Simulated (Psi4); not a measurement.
# CH6N+ (methanamine, conjugate acid): MP2/def2-TZVPD (density fitting with def2-universal-jkfit, density fitting for correlation, sweep point 3)

What is the vertical electron affinity of CH6N+ (methanamine, conjugate acid) at MP2/def2-TZVPD (density fitting with def2-universal-jkfit, density fitting for correlation, sweep point 3)? 

Program for the calculation: Psi4 1.11.

## (1) The molecule

CH6N+: 8 atoms, total charge +1, spin state singlet. As SMILES, `C[NH3+]`. The coordinates come from a PBE0-D4/def2-TZVP relaxation.

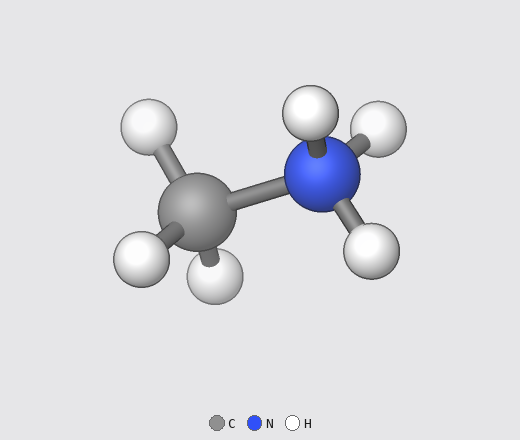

Viewed from a chosen angle; carbon grey, nitrogen blue, hydrogen white.

## (2) The energy at MP2/def2-TZVPD (density fitting with def2-universal-jkfit, density fitting for correlation, sweep point 3)

File calc.in:

```
memory 1.6 GB

molecule molecule1 {
  1 1
  C     -0.225100     0.293000    -0.663400
  N      0.218700    -0.284600     0.644500
  H     -0.041000    -0.440800    -1.444600
  H     -1.286800     0.519400    -0.597800
  H      0.345600     1.199300    -0.851500
  H      0.065500     0.371300     1.413900
  H      1.214900    -0.515300     0.632300
  H     -0.291800    -1.142300     0.866700
  symmetry c1
}

set globals {
  puream          true
  scf_type        df
  num_frozen_docc 2
  df_basis_scf    def2-universal-jkfit
}

e_tot = energy('mp2/def2-TZVPD')
print_variables()
```

The run is started by

```bash
$ psi4 calc.in calc.out -n 1
```

calc.out, shortened:

```text
[...]
  Running in c1 symmetry.
[...]
  Nuclear repulsion =   47.967518291850354
[...]
  Multiplicity = 1
[...]
  Nalpha       = 9
  Nbeta        = 9
[...]
    Number of basis functions: 128
[...]
   @DF-RHF iter   1:   -95.54736800249698   -6.46200e-02   2.50841e-03 DIIS/ADIIS
[...]
   @DF-RHF iter  10:   -95.61759121901729   -8.11440e-12   2.72152e-09 DIIS
[...]
    Orbital Energies [Eh]
    ---------------------
    Doubly Occupied:
       1A    -15.911796     2A    -11.490038     3A     -1.529252
       4A     -1.176573     5A     -0.987970     6A     -0.987938
       7A     -0.868530     8A     -0.781653     9A     -0.781593
[...]
  @DF-RHF Final Energy:   -95.61759121901729
   => Energetics <=
    Nuclear Repulsion Energy =             47.9675182918503538
    One-Electron Energy =                -218.1395365223899603
    Two-Electron Energy =                  74.5544270115223213
    Total Energy =                        -95.6175912190172852
[...]
 Multipole Moments:
 ------------------------------------------------------------------------------------
     Multipole            Electronic (a.u.)      Nuclear  (a.u.)        Total (a.u.)
 ------------------------------------------------------------------------------------
 L = 1.  Multiply by 2.5417464519 to convert [e a0] to [Debye]
 Dipole X            :          0.3111105           -0.0591378            0.2519727
 Dipole Y            :         -0.4046109            0.0767526           -0.3278583
 Dipole Z            :          0.9164615           -0.1740875            0.7423740
 Magnitude           :                                                    0.8497649
[...]
```

Run time: 1.8 s. Hardware: 1 thread of Intel Xeon 6975P-C (Granite Rapids), shared host; peak memory 0.24 GiB.

## (3) Doublet neutral CH6N at the same level

Changes to calc.in since step 2:

```diff
@@ -1,5 +1,5 @@
-memory 1.6 GB
+memory 1600 mb
 
-molecule molecule1 {
-  1 1
+molecule {
+  0 2
   C     -0.225100     0.293000    -0.663400
@@ -15,3 +15,4 @@
 
-set globals {
+set {
+  reference       uhf
   puream          true
@@ -20,5 +21,5 @@
   df_basis_scf    def2-universal-jkfit
+  maxiter         150
 }
 
-e_tot = energy('mp2/def2-TZVPD')
-print_variables()
+energy('mp2/def2-TZVPD')
```

The run is started by

```bash
$ psi4 -i calc.in -o calc.out -n 1
```

calc.out, shortened:

```text
[...]
  Running in c1 symmetry.
[...]
  Nuclear repulsion =   47.967518291850354
[...]
  Multiplicity = 2
[...]
  Nalpha       = 10
  Nbeta        = 9
[...]
    Number of basis functions: 128
[...]
   @DF-UHF iter   1:   -95.63047345198376   -1.47725e-01   3.02360e-03 DIIS/ADIIS
[...]
   @DF-UHF iter  13:   -95.73785634492444   -8.83063e-11   9.73012e-09 DIIS
[...]
   @S^2 Observed:                7.511957346E-01
[...]
    Orbital Energies [Eh]
    ---------------------
    Alpha Occupied:
       1A    -15.686947     2A    -11.304621     3A     -1.320324
       4A     -0.987557     5A     -0.770528     6A     -0.770494
       7A     -0.671664     8A     -0.594232     9A     -0.594173
      10A     -0.124845
    Alpha Virtual:
      11A      0.064988    12A      0.089704    13A      0.089709
      14A      0.143587    15A      0.145381    16A      0.145386
      17A      0.177400    18A      0.177411    19A      0.228512
      20A      0.233397    21A      0.233404    22A      0.270677
      23A      0.270681    24A      0.279014    25A      0.282272
[...]
  @DF-UHF Final Energy:   -95.73785634492444
   => Energetics <=
    Nuclear Repulsion Energy =             47.9675182918503538
    One-Electron Energy =                -221.9326115438082638
    Two-Electron Energy =                  78.2272369070334719
    Total Energy =                        -95.7378563449244382
  UHF NO Occupations:
  HONO-2 :    8  A 1.9998222
  HONO-1 :    9  A 1.9998220
[...]
 Multipole Moments:
 ------------------------------------------------------------------------------------
     Multipole            Electronic (a.u.)      Nuclear  (a.u.)        Total (a.u.)
 ------------------------------------------------------------------------------------
 L = 1.  Multiply by 2.5417464519 to convert [e a0] to [Debye]
 Dipole X            :         -0.2710474           -0.0591378           -0.3301852
 Dipole Y            :          0.3526660            0.0767526            0.4294186
 Dipole Z            :         -0.7983045           -0.1740875           -0.9723920
 Magnitude           :                                                    1.1130898
[...]
```

It took 1.9 s on 1 thread of Intel Xeon 6975P-C (Granite Rapids), shared host; peak memory 0.24 GiB.

## (4) Results

Level: MP2/def2-TZVPD (density fitting with def2-universal-jkfit, density fitting for correlation, sweep point 3), 2 core orbitals frozen.

| quantity | value |
| --- | --- |
| singlet CH6N+: total energy | -96.00045 Eh |
| singlet CH6N+: HOMO energy (Hartree–Fock orbitals) | -21.27 eV |
| singlet CH6N+: LUMO energy (Hartree–Fock orbitals) | -3.16 eV |
| singlet CH6N+: HOMO–LUMO gap (Hartree–Fock orbitals) | 18.11 eV |
| singlet CH6N+: correlation energy (2 core orbitals frozen) | -382.9 mEh |
| doublet neutral CH6N: total energy | -96.14074 Eh |
| doublet neutral CH6N: HOMO energy (Hartree–Fock orbitals) (highest over α and β) | -3.40 eV |
| doublet neutral CH6N: LUMO energy (Hartree–Fock orbitals) (lowest over α and β) | 1.63 eV |
| doublet neutral CH6N: correlation energy (2 core orbitals frozen) | -402.9 mEh |
| doublet neutral CH6N: ⟨S²⟩ | 0.751 |
| vertical electron affinity (to the doublet neutral) | 3.817 eV |

**Reading.** At fixed nuclei the extra electron is bound by 3.82 eV (368 kJ/mol).
